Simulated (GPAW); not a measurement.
# Ag chain with a Cl atom on top of one atom: one junction, four ways to compute it

The conductance of an Ag chain with a Cl atom on top of one atom at zero bias, for electrons of each energy, on one geometry (GPAW), by PBE and DZP basis; PBE and SZP basis; PBE and SZ basis; revPBE and DZP basis. SZ, SZP and DZP are atomic-orbital bases of growing size. The atoms stand where they were built, without relaxation. Both spins are treated alike.

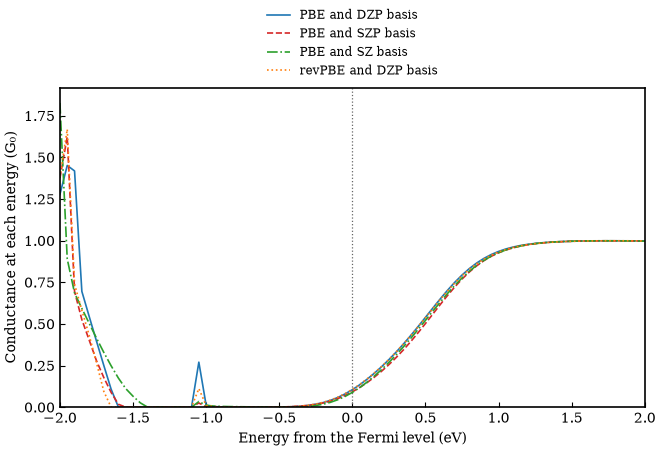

| run | conductance at the Fermi level (G₀ = 2e²/h) |
| --- | --- |
| PBE and DZP basis | 0.105 |
| PBE and SZP basis | 0.0922 |
| PBE and SZ basis | 0.0889 |
| revPBE and DZP basis | 0.107 |

At the Fermi level the conductances lie within 21 % of each other. The largest difference from the first one anywhere in the window is 0.73 G₀. Peaks and dips narrower than the step between energies can be missed or misdrawn.

Wall times in the study that this comes from, which may hold more runs than are used here (GPAW, transmission, Ag13Cl, 14 atoms, k-mesh 1×1×3, transverse mesh 1×1), all on 1 thread of Arm Neoverse V1, shared host:

| level | basis | wall time |
| --- | --- | --- |
| PBE, LCAO | dzp | 89 s |
| PBE, LCAO | szp(dzp) | 55 s |
| PBE, LCAO | sz(dzp) | 43 s |
| revPBE, LCAO | dzp | 86 s |
